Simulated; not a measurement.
# Band structure of 1T-BiTeI, 2 layers

1T-BiTeI, 2 layers, a = 4.343 Å in the plane. These bands were taken from an r²SCAN calculation by the program (a plane-wave cutoff of 500 eV and 12 × 12 × 1 k-points). Zero is the top of the valence band.

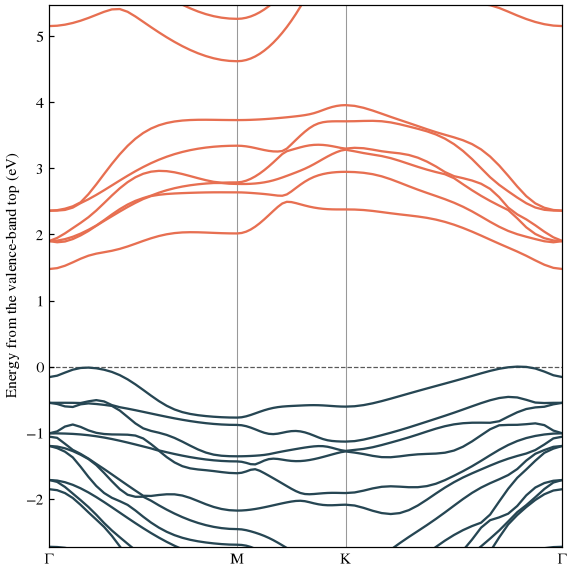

## Questions

1. Where on the path does the valence band peak?
2. Where is the bottom of the conduction band?
3. Is the gap on this path direct, and how large is it?

## Answers

1. Between Γ and K (about 21 % of the way from Γ). Another maximum, between Γ and M (about 21 % of the way from Γ), lies only 15 meV lower.
2. At Γ.
3. Indirect, 1.48 eV; the smallest vertical gap is 1.62 eV.

Spin–orbit coupling is left out.

Cost of the run (SCF, bands and DOS (altered settings), r2SCAN, BiTeI, 6 atoms, k-mesh 12×12×1, cutoff 500 eV): 2.4 min of wall time on 4 threads of Arm Neoverse V2, shared host.
